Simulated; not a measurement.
## Molecular dynamics, with input and output: CH6AlNO (part 1 of 3)

- system: CH6AlNO
- method: RKS PBE-D4/cc-pVDZ

It belongs to a series of runs on one base structure; here: dynamics from the highest image of the converged band.

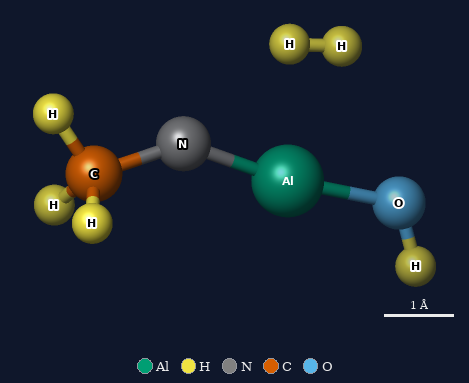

Figure 1. The starting structure (ball-and-stick view, seen at a tilt). Sticks mark near contacts. Bond lengths as drawn: Al–N 1.71 Å, Al–O 1.75 Å, C–H 1.12 Å, C–N 1.43 Å, H–H 0.80 Å and H–O 0.98 Å.

### The input
```yaml
crystal:
  periodic: [false, false, false]
  atoms:
    - { symbol: Al, position_ang: [0.644449, -0.82731, -0.239059] }
    - { symbol: H, position_ang: [2.398639, 0.363935, -0.452055] }
    - { symbol: "N", position_ang: [-0.327739, 0.524072, 0.137935] }
    - { symbol: C, position_ang: [-1.667415, 0.921061, 0.464463] }
    - { symbol: H, position_ang: [1.779594, 0.834697, -0.272948] }
    - { symbol: O, position_ang: [1.82709, -2.053, -0.631871] }
    - { symbol: H, position_ang: [-2.40433, 0.769014, -0.359906] }
    - { symbol: H, position_ang: [-1.676154, 2.016591, 0.683508] }
    - { symbol: H, position_ang: [-2.09025, 0.426758, 1.371065] }
    - { symbol: H, position_ang: [1.516218, -2.975718, -0.701133] }
basis:
  gaussian: { orbitals: cc-pVDZ }
hamiltonian:
  xc: pbe
  dispersion: d4
md:
  timestep: 0.5
  n_steps: 200
  ensemble: nve
  temperature: 100.0
  initial_velocities: maxwell_boltzmann
  seed: 11206
```

Run as:
```bash
dft run input.yaml --threads 2 --pin off --max-ram 3072MiB --backend cpu --events-out ev --progress --plain --runs-dir out
```

### The program's output
```
Engine: dft, aarch64-unknown-linux-gnu
Functional definition: PBE
  parameter kappa = 0.804
  parameter beta = 0.06672455060314922
  exchange = pbe_x(kappa = kappa, mu = beta*pi^2/3)
  correlation = pbe_c(beta = beta)
1114 factors; their error is unknown
mean field evaluation 1: about -11237.1535 eV, gradient 9.6e1 eV
mean field evaluation 2: about -11098.9333 eV, gradient 2.0e2 eV
mean field evaluation 4: about -11255.7715 eV, gradient 3.7e1 eV
mean field evaluation 8: about -11258.4358 eV, gradient 3.9e-1 eV
mean field evaluation 16: about -11258.3884 eV, gradient 1.3e-3 eV
mean field -11258.38838035 eV, -413.7381417681 hartree, gradient 1.9e-5 eV, S^2 0.000000; 0 other end points of the search recorded, 0 dependent functions left out
the calculation of the forces begins
reference -11258.38842110 eV, -413.7381432657 hartree; 20, 20 occupied and 70, 70 virtual orbitals, 1114 factors
md step     0: t =     0.00 fs  T =   100.0 K  F+E_penalty+E_count = -11258.55190855 eV  E_kin = 0.103408 eV  conserved = -11258.44850055 eV  (29 SCF iters)
these checks for a lower state are left out or cut short: starts, cluster_reference, orbital_swaps, neighbouring_geometries, increment
1114 factors; their error is unknown
mean field -11258.38553102 eV, -413.7380370573 hartree, gradient 1.8e-5 eV, S^2 0.000000; 0 other end points of the search recorded, 0 dependent functions left out
the calculation of the forces begins
reference -11258.38557176 eV, -413.7380385544 hartree; 20, 20 occupied and 70, 70 virtual orbitals, 1114 factors
md step     1: t =     0.50 fs  T =    96.8 K  F+E_penalty+E_count = -11258.54856760 eV  E_kin = 0.100140 eV  conserved = -11258.44842761 eV  (32 SCF iters)
[... from here on the SCF iterations and repeated set-up lines of each step are left out, up to the last step ...]
md step     2: t =     1.00 fs  T =    88.5 K  F+E_penalty+E_count = -11258.53972956 eV  E_kin = 0.091505 eV  conserved = -11258.44822410 eV  (32 SCF iters)
md step     3: t =     1.50 fs  T =    77.9 K  F+E_penalty+E_count = -11258.52857663 eV  E_kin = 0.080598 eV  conserved = -11258.44797865 eV  (32 SCF iters)
md step     4: t =     2.00 fs  T =    68.8 K  F+E_penalty+E_count = -11258.51892997 eV  E_kin = 0.071129 eV  conserved = -11258.44780091 eV  (31 SCF iters)
md step     5: t =     2.50 fs  T =    63.6 K  F+E_penalty+E_count = -11258.51356086 eV  E_kin = 0.065796 eV  conserved = -11258.44776498 eV  (25 SCF iters)
md step     6: t =     3.00 fs  T =    63.0 K  F+E_penalty+E_count = -11258.51304879 eV  E_kin = 0.065177 eV  conserved = -11258.44787156 eV  (33 SCF iters)
md step     7: t =     3.50 fs  T =    65.5 K  F+E_penalty+E_count = -11258.51575655 eV  E_kin = 0.067701 eV  conserved = -11258.44805512 eV  (33 SCF iters)
md step     8: t =     4.00 fs  T =    68.3 K  F+E_penalty+E_count = -11258.51882825 eV  E_kin = 0.070603 eV  conserved = -11258.44822514 eV  (32 SCF iters)
md step     9: t =     4.50 fs  T =    68.9 K  F+E_penalty+E_count = -11258.51959209 eV  E_kin = 0.071282 eV  conserved = -11258.44830978 eV  (31 SCF iters)
md step    10: t =     5.00 fs  T =    66.2 K  F+E_penalty+E_count = -11258.51669714 eV  E_kin = 0.068418 eV  conserved = -11258.44827964 eV  (31 SCF iters)
md step    11: t =     5.50 fs  T =    60.4 K  F+E_penalty+E_count = -11258.51058700 eV  E_kin = 0.062433 eV  conserved = -11258.44815359 eV  (32 SCF iters)
md step    12: t =     6.00 fs  T =    53.4 K  F+E_penalty+E_count = -11258.50320600 eV  E_kin = 0.055215 eV  conserved = -11258.44799054 eV  (33 SCF iters)
md step    13: t =     6.50 fs  T =    47.6 K  F+E_penalty+E_count = -11258.49707827 eV  E_kin = 0.049213 eV  conserved = -11258.44786529 eV  (32 SCF iters)
md step    14: t =     7.00 fs  T =    44.8 K  F+E_penalty+E_count = -11258.49414524 eV  E_kin = 0.046312 eV  conserved = -11258.44783354 eV  (33 SCF iters)
md step    15: t =     7.50 fs  T =    45.5 K  F+E_penalty+E_count = -11258.49490807 eV  E_kin = 0.047006 eV  conserved = -11258.44790234 eV  (33 SCF iters)
md step    16: t =     8.00 fs  T =    48.6 K  F+E_penalty+E_count = -11258.49831874 eV  E_kin = 0.050292 eV  conserved = -11258.44802721 eV  (33 SCF iters)
md step    17: t =     8.50 fs  T =    52.5 K  F+E_penalty+E_count = -11258.50246018 eV  E_kin = 0.054321 eV  conserved = -11258.44813883 eV  (33 SCF iters)
md step    18: t =     9.00 fs  T =    55.5 K  F+E_penalty+E_count = -11258.50561149 eV  E_kin = 0.057431 eV  conserved = -11258.44818089 eV  (29 SCF iters)
md step    19: t =     9.50 fs  T =    57.0 K  F+E_penalty+E_count = -11258.50711748 eV  E_kin = 0.058979 eV  conserved = -11258.44813820 eV  (33 SCF iters)
md step    20: t =    10.00 fs  T =    57.6 K  F+E_penalty+E_count = -11258.50762334 eV  E_kin = 0.059579 eV  conserved = -11258.44804411 eV  (32 SCF iters)
md step    21: t =    10.50 fs  T =    58.6 K  F+E_penalty+E_count = -11258.50855684 eV  E_kin = 0.060592 eV  conserved = -11258.44796460 eV  (33 SCF iters)
md step    22: t =    11.00 fs  T =    61.1 K  F+E_penalty+E_count = -11258.51111888 eV  E_kin = 0.063159 eV  conserved = -11258.44796013 eV  (33 SCF iters)
md step    23: t =    11.50 fs  T =    65.1 K  F+E_penalty+E_count = -11258.51536796 eV  E_kin = 0.067322 eV  conserved = -11258.44804558 eV  (33 SCF iters)
md step    24: t =    12.00 fs  T =    69.5 K  F+E_penalty+E_count = -11258.51999630 eV  E_kin = 0.071817 eV  conserved = -11258.44817890 eV  (33 SCF iters)
md step    25: t =    12.50 fs  T =    72.2 K  F+E_penalty+E_count = -11258.52296494 eV  E_kin = 0.074676 eV  conserved = -11258.44828871 eV  (33 SCF iters)
md step    26: t =    13.00 fs  T =    71.8 K  F+E_penalty+E_count = -11258.52259298 eV  E_kin = 0.074277 eV  conserved = -11258.44831638 eV  (33 SCF iters)
md step    27: t =    13.50 fs  T =    67.9 K  F+E_penalty+E_count = -11258.51846818 eV  E_kin = 0.070225 eV  conserved = -11258.44824338 eV  (32 SCF iters)
md step    28: t =    14.00 fs  T =    61.6 K  F+E_penalty+E_count = -11258.51175078 eV  E_kin = 0.063656 eV  conserved = -11258.44809433 eV  (32 SCF iters)
md step    29: t =    14.50 fs  T =    55.0 K  F+E_penalty+E_count = -11258.50479037 eV  E_kin = 0.056863 eV  conserved = -11258.44792710 eV  (32 SCF iters)
md step    30: t =    15.00 fs  T =    50.7 K  F+E_penalty+E_count = -11258.50020940 eV  E_kin = 0.052395 eV  conserved = -11258.44781413 eV  (32 SCF iters)
md step    31: t =    15.50 fs  T =    50.2 K  F+E_penalty+E_count = -11258.49976614 eV  E_kin = 0.051953 eV  conserved = -11258.44781351 eV  (24 SCF iters)
md step    32: t =    16.00 fs  T =    53.7 K  F+E_penalty+E_count = -11258.50345570 eV  E_kin = 0.055517 eV  conserved = -11258.44793845 eV  (32 SCF iters)
md step    33: t =    16.50 fs  T =    59.2 K  F+E_penalty+E_count = -11258.50932171 eV  E_kin = 0.061179 eV  conserved = -11258.44814231 eV  (33 SCF iters)
md step    34: t =    17.00 fs  T =    63.7 K  F+E_penalty+E_count = -11258.51419342 eV  E_kin = 0.065859 eV  conserved = -11258.44833477 eV  (33 SCF iters)
md step    35: t =    17.50 fs  T =    64.5 K  F+E_penalty+E_count = -11258.51509311 eV  E_kin = 0.066670 eV  conserved = -11258.44842290 eV  (32 SCF iters)
md step    36: t =    18.00 fs  T =    60.3 K  F+E_penalty+E_count = -11258.51068173 eV  E_kin = 0.062327 eV  conserved = -11258.44835448 eV  (32 SCF iters)
md step    37: t =    18.50 fs  T =    52.1 K  F+E_penalty+E_count = -11258.50205691 eV  E_kin = 0.053909 eV  conserved = -11258.44814747 eV  (30 SCF iters)
md step    38: t =    19.00 fs  T =    43.1 K  F+E_penalty+E_count = -11258.49245628 eV  E_kin = 0.044566 eV  conserved = -11258.44789005 eV  (32 SCF iters)
md step    39: t =    19.50 fs  T =    36.9 K  F+E_penalty+E_count = -11258.48587697 eV  E_kin = 0.038173 eV  conserved = -11258.44770431 eV  (26 SCF iters)
md step    40: t =    20.00 fs  T =    36.3 K  F+E_penalty+E_count = -11258.48519424 eV  E_kin = 0.037513 eV  conserved = -11258.44768113 eV  (26 SCF iters)
md step    41: t =    20.50 fs  T =    41.5 K  F+E_penalty+E_count = -11258.49077060 eV  E_kin = 0.042944 eV  conserved = -11258.44782710 eV  (25 SCF iters)
md step    42: t =    21.00 fs  T =    50.6 K  F+E_penalty+E_count = -11258.50034539 eV  E_kin = 0.052280 eV  conserved = -11258.44806576 eV  (32 SCF iters)
md step    43: t =    21.50 fs  T =    59.9 K  F+E_penalty+E_count = -11258.51019476 eV  E_kin = 0.061907 eV  conserved = -11258.44828823 eV  (32 SCF iters)
md step    44: t =    22.00 fs  T =    66.2 K  F+E_penalty+E_count = -11258.51681710 eV  E_kin = 0.068409 eV  conserved = -11258.44840831 eV  (32 SCF iters)
md step    45: t =    22.50 fs  T =    67.6 K  F+E_penalty+E_count = -11258.51829951 eV  E_kin = 0.069910 eV  conserved = -11258.44838996 eV  (32 SCF iters)
md step    46: t =    23.00 fs  T =    64.5 K  F+E_penalty+E_count = -11258.51490176 eV  E_kin = 0.066651 eV  conserved = -11258.44825124 eV  (32 SCF iters)
md step    47: t =    23.50 fs  T =    58.7 K  F+E_penalty+E_count = -11258.50877981 eV  E_kin = 0.060726 eV  conserved = -11258.44805371 eV  (32 SCF iters)
md step    48: t =    24.00 fs  T =    53.3 K  F+E_penalty+E_count = -11258.50300930 eV  E_kin = 0.055127 eV  conserved = -11258.44788239 eV  (32 SCF iters)
md step    49: t =    24.50 fs  T =    50.7 K  F+E_penalty+E_count = -11258.50025053 eV  E_kin = 0.052438 eV  conserved = -11258.44781280 eV  (32 SCF iters)
md step    50: t =    25.00 fs  T =    51.9 K  F+E_penalty+E_count = -11258.50157843 eV  E_kin = 0.053704 eV  conserved = -11258.44787489 eV  (31 SCF iters)
md step    51: t =    25.50 fs  T =    56.1 K  F+E_penalty+E_count = -11258.50603295 eV  E_kin = 0.058000 eV  conserved = -11258.44803329 eV  (32 SCF iters)
md step    52: t =    26.00 fs  T =    60.9 K  F+E_penalty+E_count = -11258.51117338 eV  E_kin = 0.062971 eV  conserved = -11258.44820258 eV  (32 SCF iters)
md step    53: t =    26.50 fs  T =    63.9 K  F+E_penalty+E_count = -11258.51439063 eV  E_kin = 0.066098 eV  conserved = -11258.44829300 eV  (32 SCF iters)
md step    54: t =    27.00 fs  T =    63.8 K  F+E_penalty+E_count = -11258.51427822 eV  E_kin = 0.066017 eV  conserved = -11258.44826113 eV  (32 SCF iters)
md step    55: t =    27.50 fs  T =    61.1 K  F+E_penalty+E_count = -11258.51129180 eV  E_kin = 0.063155 eV  conserved = -11258.44813633 eV  (32 SCF iters)
md step    56: t =    28.00 fs  T =    57.3 K  F+E_penalty+E_count = -11258.50730265 eV  E_kin = 0.059300 eV  conserved = -11258.44800307 eV  (31 SCF iters)
md step    57: t =    28.50 fs  T =    54.5 K  F+E_penalty+E_count = -11258.50432068 eV  E_kin = 0.056376 eV  conserved = -11258.44794471 eV  (29 SCF iters)
md step    58: t =    29.00 fs  T =    53.4 K  F+E_penalty+E_count = -11258.50324106 eV  E_kin = 0.055255 eV  conserved = -11258.44798579 eV  (32 SCF iters)
md step    59: t =    29.50 fs  T =    53.6 K  F+E_penalty+E_count = -11258.50346145 eV  E_kin = 0.055379 eV  conserved = -11258.44808258 eV  (32 SCF iters)
md step    60: t =    30.00 fs  T =    53.5 K  F+E_penalty+E_count = -11258.50351620 eV  E_kin = 0.055351 eV  conserved = -11258.44816527 eV  (32 SCF iters)
md step    61: t =    30.50 fs  T =    52.2 K  F+E_penalty+E_count = -11258.50212842 eV  E_kin = 0.053942 eV  conserved = -11258.44818621 eV  (32 SCF iters)
md step    62: t =    31.00 fs  T =    49.1 K  F+E_penalty+E_count = -11258.49895951 eV  E_kin = 0.050821 eV  conserved = -11258.44813804 eV  (32 SCF iters)
md step    63: t =    31.50 fs  T =    45.2 K  F+E_penalty+E_count = -11258.49475250 eV  E_kin = 0.046708 eV  conserved = -11258.44804424 eV  (32 SCF iters)
md step    64: t =    32.00 fs  T =    41.6 K  F+E_penalty+E_count = -11258.49098016 eV  E_kin = 0.043037 eV  conserved = -11258.44794349 eV  (32 SCF iters)
md step    65: t =    32.50 fs  T =    40.0 K  F+E_penalty+E_count = -11258.48922823 eV  E_kin = 0.041348 eV  conserved = -11258.44788001 eV  (32 SCF iters)
md step    66: t =    33.00 fs  T =    41.2 K  F+E_penalty+E_count = -11258.49048191 eV  E_kin = 0.042587 eV  conserved = -11258.44789470 eV  (32 SCF iters)
md step    67: t =    33.50 fs  T =    45.0 K  F+E_penalty+E_count = -11258.49448944 eV  E_kin = 0.046484 eV  conserved = -11258.44800513 eV  (32 SCF iters)
md step    68: t =    34.00 fs  T =    49.6 K  F+E_penalty+E_count = -11258.49952194 eV  E_kin = 0.051341 eV  conserved = -11258.44818100 eV  (32 SCF iters)
md step    69: t =    34.50 fs  T =    52.7 K  F+E_penalty+E_count = -11258.50287508 eV  E_kin = 0.054533 eV  conserved = -11258.44834217 eV  (32 SCF iters)
md step    70: t =    35.00 fs  T =    51.9 K  F+E_penalty+E_count = -11258.50210737 eV  E_kin = 0.053711 eV  conserved = -11258.44839649 eV  (32 SCF iters)
md step    71: t =    35.50 fs  T =    46.6 K  F+E_penalty+E_count = -11258.49643979 eV  E_kin = 0.048143 eV  conserved = -11258.44829682 eV  (32 SCF iters)
md step    72: t =    36.00 fs  T =    38.1 K  F+E_penalty+E_count = -11258.48744804 eV  E_kin = 0.039367 eV  conserved = -11258.44808113 eV  (32 SCF iters)
md step    73: t =    36.50 fs  T =    29.6 K  F+E_penalty+E_count = -11258.47846319 eV  E_kin = 0.030603 eV  conserved = -11258.44786010 eV  (32 SCF iters)
md step    74: t =    37.00 fs  T =    24.3 K  F+E_penalty+E_count = -11258.47288466 eV  E_kin = 0.025134 eV  conserved = -11258.44775092 eV  (32 SCF iters)
md step    75: t =    37.50 fs  T =    23.8 K  F+E_penalty+E_count = -11258.47240410 eV  E_kin = 0.024603 eV  conserved = -11258.44780118 eV  (25 SCF iters)
md step    76: t =    38.00 fs  T =    27.4 K  F+E_penalty+E_count = -11258.47626682 eV  E_kin = 0.028301 eV  conserved = -11258.44796590 eV  (31 SCF iters)
md step    77: t =    38.50 fs  T =    32.7 K  F+E_penalty+E_count = -11258.48192225 eV  E_kin = 0.033770 eV  conserved = -11258.44815215 eV  (32 SCF iters)
md step    78: t =    39.00 fs  T =    36.9 K  F+E_penalty+E_count = -11258.48643213 eV  E_kin = 0.038151 eV  conserved = -11258.44828108 eV  (32 SCF iters)
md step    79: t =    39.50 fs  T =    38.1 K  F+E_penalty+E_count = -11258.48771436 eV  E_kin = 0.039397 eV  conserved = -11258.44831749 eV  (32 SCF iters)
md step    80: t =    40.00 fs  T =    35.7 K  F+E_penalty+E_count = -11258.48514253 eV  E_kin = 0.036879 eV  conserved = -11258.44826312 eV  (32 SCF iters)
md step    81: t =    40.50 fs  T =    30.4 K  F+E_penalty+E_count = -11258.47955584 eV  E_kin = 0.031416 eV  conserved = -11258.44813988 eV  (32 SCF iters)
md step    82: t =    41.00 fs  T =    24.1 K  F+E_penalty+E_count = -11258.47291110 eV  E_kin = 0.024927 eV  conserved = -11258.44798378 eV  (32 SCF iters)
md step    83: t =    41.50 fs  T =    19.2 K  F+E_penalty+E_count = -11258.46768021 eV  E_kin = 0.019833 eV  conserved = -11258.44784723 eV  (32 SCF iters)
md step    84: t =    42.00 fs  T =    17.6 K  F+E_penalty+E_count = -11258.46599850 eV  E_kin = 0.018208 eV  conserved = -11258.44779032 eV  (23 SCF iters)
md step    85: t =    42.50 fs  T =    20.2 K  F+E_penalty+E_count = -11258.46874153 eV  E_kin = 0.020893 eV  conserved = -11258.44784841 eV  (24 SCF iters)
md step    86: t =    43.00 fs  T =    26.1 K  F+E_penalty+E_count = -11258.47501438 eV  E_kin = 0.027016 eV  conserved = -11258.44799883 eV  (24 SCF iters)
md step    87: t =    43.50 fs  T =    33.2 K  F+E_penalty+E_count = -11258.48252054 eV  E_kin = 0.034357 eV  conserved = -11258.44816326 eV  (32 SCF iters)
md step    88: t =    44.00 fs  T =    39.2 K  F+E_penalty+E_count = -11258.48875117 eV  E_kin = 0.040496 eV  conserved = -11258.44825527 eV  (32 SCF iters)
md step    89: t =    44.50 fs  T =    42.6 K  F+E_penalty+E_count = -11258.49228160 eV  E_kin = 0.044042 eV  conserved = -11258.44823992 eV  (32 SCF iters)
md step    90: t =    45.00 fs  T =    43.7 K  F+E_penalty+E_count = -11258.49329660 eV  E_kin = 0.045140 eV  conserved = -11258.44815626 eV  (32 SCF iters)
```

Cost: the PBE-D4/cc-pVDZ dynamics run behind this (10 atoms in its input) took 4.8 min on 2 threads of Arm Neoverse V1, with a peak memory of 0.13 GiB. The host was shared, so the time is rough. The program was a development build.
